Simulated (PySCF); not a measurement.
## Electronic structure of C₄H₉FOSi in real space

```xyz
16

F     2.9716   -0.4847    0.6933
C     2.2527   -0.3759   -0.4848
Si    0.7650    0.7585   -0.1923
C    -0.6228   -0.0132    0.8208
C    -1.5319   -0.5334   -0.3052
C    -1.4571    0.4636   -1.4645
O    -0.1147    0.8865   -1.6220
H     1.9236   -1.3814   -0.8031
H     2.9130    0.0152   -1.2794
H     1.2569    2.0795    0.2947
H    -0.3062   -0.8021    1.5184
H    -1.1302    0.7667    1.4135
H    -2.5734   -0.6829    0.0225
H    -1.1628   -1.5132   -0.6535
H    -2.1026    1.3399   -1.2609
H    -1.8034    0.0153   -2.4097
```

Geometry: PBE0-D3(BJ)/def2-SVP.

All numbers below come from PBE0/pcSseg-1, SCF density, gas phase, non-relativistic in PySCF.

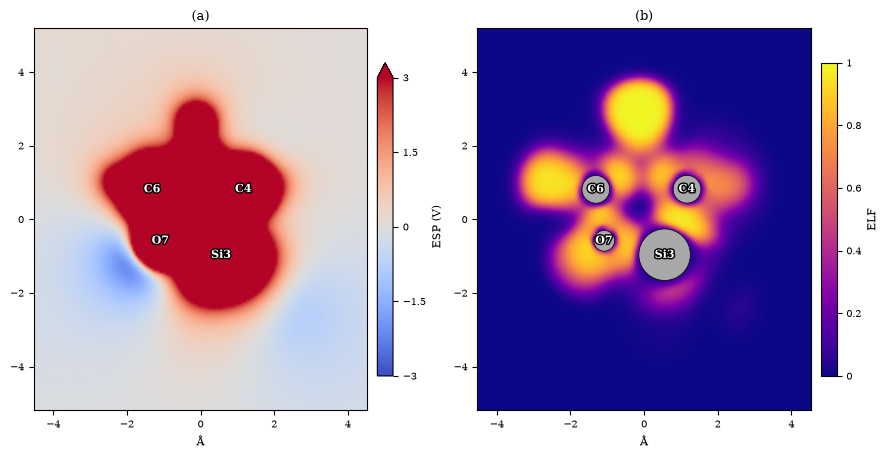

Figure 1. (a) molecular electrostatic potential; (b) ELF on the plane of atoms Si3, O7 and C6. Grey discs cover the atomic cores in the ELF map.

Q: Describe what can be read from this map.

A: Atoms in the plane: Si, C and O. C–O (1.42 Å): the ELF peaks at about 0.90 between the atoms (a polar covalent bond). Si–O (1.68 Å): the ELF peaks at about 0.85 between the atoms; a shared but strongly polarised pair. C–Si (1.88 Å): the ELF peaks at about 0.95 between the atoms, as expected for a covalent bond. The ELF also peaks beside O7, away from the bonds: lone-pair regions. In this plane, outside the dense part of the molecule, the potential is most negative (−2.1 V) near O7.

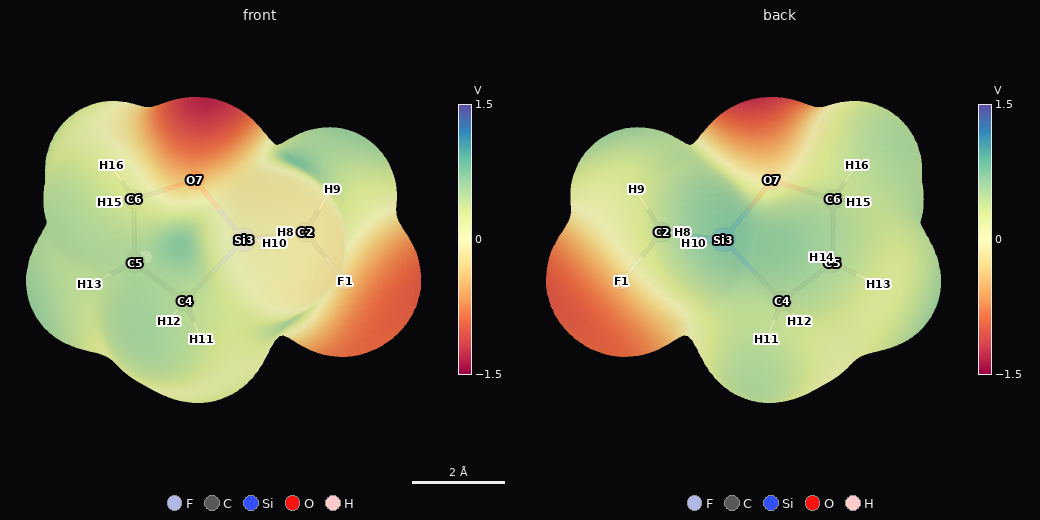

Figure 2. The molecular electrostatic potential painted on the density surface at 0.001 e/bohr³, seen from the front and from behind; red is negative and blue positive.

Q: Where is the surface potential most negative and most positive?

A: The most negative region (about −1.3 V) lies over O7, the most positive (about +0.8 V) over Si3, H8 and H14. O7 is a likely acceptor of a hydrogen bond.

Q: How polar is the molecule by this calculation?

A: Its dipole moment is 2.05 D.

Timing: a run of the PBE0/pcSseg-1 NMR shielding calculation behind this (16 atoms in its input) took 46 s on one thread of AMD EPYC 7R43, with a peak memory of 0.8 GiB. The host was shared with other jobs, which can slow a run.
